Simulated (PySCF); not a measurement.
**quartet CH2N at 6 levels**

We compute a comparison of 6 runs (U-wB97X-V/STO-3G, NEVPT2(5,5)/STO-3G, UCCSDT/STO-3G, UCISD/STO-3G, ROCCSD(T)/STO-3G, UCCSD(T)/STO-3G) of quartet CH2N. Input form: a Python script.

The results are computed with PySCF 2.14.0.

9 further runs of the same task are left out: 1 that didn't finish, 8 set aside as unsound or not needed.

## 1. The system as given

CH2N has 4 atoms, charge 0, and is taken as a quartet. SMILES of the parent species: `C=[N]`. The coordinates come from a GFN2-xTB relaxation. That shape belongs to the parent species and isn't relaxed for this state.

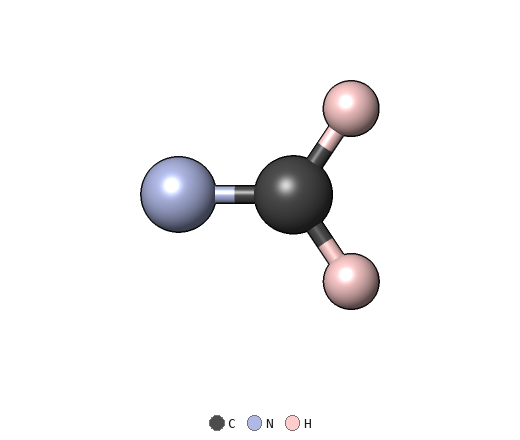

Viewed from a chosen angle; carbon dark grey, nitrogen light blue, hydrogen pink.

## 2. The energy at U-wB97X-V/STO-3G (run 1)

calc.py reads:

```python
from pyscf import gto, dft

molecule = gto.M(
    atom='C 0.002710 0.001910 -0.000060; N 0.728320 0.589110 0.775720; H -0.865040 0.458820 -0.492030; H 0.134020 -1.049840 -0.283630',
    verbose=3,
    basis='sto-3g',
    spin=3,
    max_memory=1860,
)

myscf = dft.UKS(molecule, xc='wb97x-v')
myscf.conv_tol = 1e-10
myscf.nlcgrids.level = 1
myscf.grids.level = 5
myscf.kernel()
if not myscf.converged:
    myscf = myscf.newton().run(myscf.mo_coeff, myscf.mo_occ)

e_final = myscf.e_tot
print('E(%s) = %.9f' % ('WB97X-V', e_final))
```

On the command line:

```bash
$ OMP_NUM_THREADS=1 python calc.py
```

Output:

```text
WARN: HOMO 0.0935715756429957 >= LUMO -0.324461863537467

converged SCF energy = -92.5036862742658  <S^2> = 3.7521795  2S+1 = 4.0010896
E(WB97X-V) = -92.503686274
```

Run time: 14 s. Hardware: 1 thread of Arm Neoverse V1, shared host; peak memory 0.18 GiB.

## 3. A single-point energy at NEVPT2(5,5)/STO-3G (run 2)

run.py reads:

```python
import numpy
from pyscf import gto, scf, mp, mcscf, mrpt

mol = gto.Mole()
mol.atom = [
    ('C', (0.002710, 0.001910, -0.000060)),
    ('N', (0.728320, 0.589110, 0.775720)),
    ('H', (-0.865040, 0.458820, -0.492030)),
    ('H', (0.134020, -1.049840, -0.283630)),
]
mol.max_memory = 1860
mol.verbose = 3
mol.spin = 3
mol.basis = 'sto-3g'
mol.build()

mf = scf.ROHF(mol)
mf.conv_tol = 1e-10
mf.kernel()
if not mf.converged:
    mf = mf.newton().run(mf.mo_coeff, mf.mo_occ)

pt = mp.MP2(scf.addons.convert_to_uhf(mf)).run()
noons, natorbs = mcscf.addons.make_natural_orbitals(pt)
print('natural occupations', numpy.round(noons[:40], 4))
cas = mcscf.CASSCF(mf, 5, 5)
cas.fix_spin_(ss=3.75)
cas.natorb = True
cas.kernel(natorbs)
e_pt2 = mrpt.NEVPT(cas).kernel()
energy = cas.e_tot + e_pt2
print('E(%s) = %.9f' % ('NEVPT2', energy))
```

On the command line:

```bash
$ OMP_NUM_THREADS=1 python run.py
```

Output:

```text
converged SCF energy = -92.0567111514663
E(UMP2) = -92.0993869045263  E_corr = -0.0426757530600298
E(SCS-UMP2) = -92.1046888150702  E_corr = -0.0479776636039569
natural occupations [2.     2.     1.9985 1.9937 1.9909 1.9898 1.0009 1.0003 0.9994 0.0102
 0.0093 0.007 ]
CASSCF energy = -92.0603401442153
CASCI E = -92.0603401442153  E(CI) = -6.59372465754407  S^2 = 3.7500000
Sr    (-1)',   E = -0.00128630446907
Si    (+1)',   E = -0.00431814804808
Sijrs (0)  ,   E = -0.00786366106427
Sijr  (+1) ,   E = -0.00269581002389
Srsi  (-1) ,   E = -0.00344522689799
Srs   (-2) ,   E = -0.00372164726652
Sij   (+2) ,   E = -0.00366009594499
Sir   (0)' ,   E = -0.01882996473770
Nevpt2 Energy = -0.045820858452508
E(NEVPT2) = -92.106161003
```

Run time: 0.99 s. Hardware: 1 thread of Arm Neoverse V1, shared host; peak memory 0.12 GiB.

## 4. The energy at UCCSDT/STO-3G (run 3)

calc.py reads:

```python
from pyscf import gto, scf, cc

system = gto.Mole()
system.atom = [
    ('C', (0.002710, 0.001910, -0.000060)),
    ('N', (0.728320, 0.589110, 0.775720)),
    ('H', (-0.865040, 0.458820, -0.492030)),
    ('H', (0.134020, -1.049840, -0.283630)),
]
system.basis = 'sto-3g'
system.max_memory = 1860
system.spin = 3
system.verbose = 4
system.build()

mf = scf.UHF(system)
mf.conv_tol = 1e-10
mf.kernel()
if not mf.converged:
    mf = mf.newton().run(mf.mo_coeff, mf.mo_occ)

mycc = cc.CCSDT(mf, frozen=2)
mycc.kernel()
e_tot = mycc.e_tot
print('E(%s) = %.9f' % ('CCSDT', e_tot))
```

On the command line:

```bash
$ OMP_NUM_THREADS=1 python calc.py
```

Output:

```text
PySCF version 2.14.0

[... 39 lines left out ...]
WARN: HOMO 0.17975164052758 >= LUMO -0.315438005176454
[... 50 lines left out ...]
converged SCF energy = -92.0612075190767  <S^2> = 3.7582507  2S+1 = 4.0041232
[... 17 lines left out ...]
WARN: A large `blksize_v_aaa` is being used, which may cause large memory consumption
[... 3 lines left out ...]
WARN: A large `blksize_v_aab` is being used, which may cause large memory consumption
[... 10 lines left out ...]
Init t2, MP2 energy = -0.0418609288611819
[... 19 lines left out ...]
UCCSDT converged
[... 3 lines left out ...]
E(CCSDT) = -92.125368224
```

Wall time 1.4 s (1 thread of Arm Neoverse V1, shared host); peak memory 0.1 GiB.

Runs 4 to 5 aren't shown in full; the table further down has their settings and results.

## 5. A single-point energy at UCCSD(T)/STO-3G (run 6)

calc.py reads:

```python
from pyscf import gto, cc

system = gto.M(
    atom='''
C    0.002710   0.001910  -0.000060
N    0.728320   0.589110   0.775720
H   -0.865040   0.458820  -0.492030
H    0.134020  -1.049840  -0.283630
''',
    verbose=4,
    basis='sto-3g',
    max_memory=1860,
    spin=3,
)

calc0 = system.UHF()
calc0.conv_tol = 1e-10
calc0.kernel()
if not calc0.converged:
    calc0 = calc0.newton().run(calc0.mo_coeff, calc0.mo_occ)

mycc = cc.CCSD(calc0, frozen=2)
mycc.kernel()
e_t = mycc.ccsd_t()
energy = mycc.e_tot + e_t
print(f'total energy: {energy:.8f} hartree')
```

On the command line:

```bash
$ OMP_NUM_THREADS=1 python calc.py
```

Output:

```text
PySCF version 2.14.0

[... 39 lines left out ...]
WARN: HOMO 0.17975164052758 >= LUMO -0.315438005176454
[... 50 lines left out ...]
converged SCF energy = -92.0612075190767  <S^2> = 3.7582507  2S+1 = 4.0041232
[... 12 lines left out ...]
Init t2, MP2 energy = -0.0418609288611819
[... 16 lines left out ...]
UCCSD converged
[... 2 lines left out ...]
total energy: -92.12519464 hartree
```

It took 1 s on 1 thread of Arm Neoverse V1, shared host; peak memory 0.12 GiB.

## 6. Overview of the runs

| run | level | integration grid | nlc grid | energy (Eh) | dipole moment (D) of the reference | HOMO energy (eV) | LUMO energy (eV) | wall time |
| --- | --- | --- | --- | --- | --- | --- | --- | --- |
| 1 | U-wB97X-V/STO-3G | 5 | 1 | -92.503686 | 1.75 | -4.12 | -0.67 | 14 s |
| 2 | NEVPT2(5,5)/STO-3G | – | – | -92.106161 | 1.69 | – | – | 0.99 s |
| 3 | UCCSDT/STO-3G | – | – | -92.125368 | 1.68 | -6.64 | 3.68 | 1.4 s |
| 4 | UCISD/STO-3G | – | – | -92.123361 | 1.68 | -6.64 | 3.68 | 0.81 s |
| 5 | ROCCSD(T)/STO-3G | – | – | -92.125149 | 1.69 | – | – | 0.95 s |
| 6 | UCCSD(T)/STO-3G | – | – | -92.125195 | 1.68 | -6.64 | 3.68 | 1 s |

## 7. Results

| quantity | value |
| --- | --- |
| run 6: total energy | -92.12519 Eh |
| run 6: dipole moment (Hartree–Fock density) | 1.68 D |
| run 6: HOMO energy (Hartree–Fock orbitals) (highest over α and β) | -6.64 eV |
| run 6: LUMO energy (Hartree–Fock orbitals) (lowest over α and β) | 3.68 eV |
| run 6: correlation energy (2 core orbitals frozen) | -64.0 mEh |
| run 6: (T) correction | -0.36 mEh |
| run 6: ⟨S²⟩ of the reference determinant | 3.758 |
| run 6: T1 diagnostic | 0.006 |

In runs 1, 2, 3, 4, 5, 6 the basis is minimal, so the values are rough. All runs together took 19 s, the longest 14 s.
